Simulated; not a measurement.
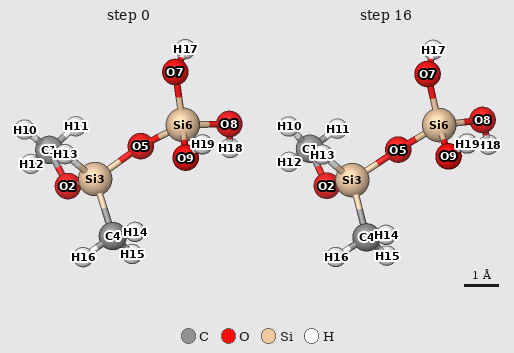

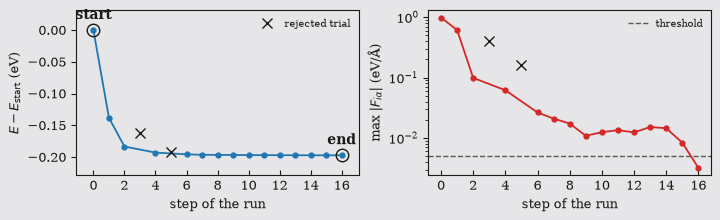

First and last geometry of a relaxation of C₂H₁₀O₅Si₂, with the history of the run. The picture is a ball-and-stick view, seen at a tilt.

The start comes from PBE-D4/def2-SVP.

The calculation used RKS PBE0-D4/def2-TZVP. Settings: force threshold 0.005 eV/Å; at most 150 steps.

What do the curves and the structures tell?

It converged. The energy falls by 0.197 eV in 14 accepted moves (16 points after the start). The largest force component goes from 0.98 to 0.0032 eV/Å. The line search rejected the trial steps at points 3, 5 of the run, counted from 0. The atom that moves furthest after the best rigid fit is H17 (0.27 Å). By element the largest moves are H 0.27 Å, O 0.18 Å, C 0.12 Å, Si 0.03 Å. Among the contacts that change: Si3–O5 1.689 → 1.644 Å, O5–Si6 1.656 → 1.616 Å, O2–Si3 1.674 → 1.635 Å, Si6–O8 1.667 → 1.634 Å. Among the angles between lasting bonds that change: Si3–O5–Si6 135.9° → 142.6°, Si6–O8–H18 113.5° → 117.0°.

The PBE0-D4/def2-TZVP relaxation behind this (19 atoms in its input) needed 22 s on one NVIDIA H100 GPU, with 6 threads (processor not recorded). The GPU was shared with other jobs. The program was a development build.
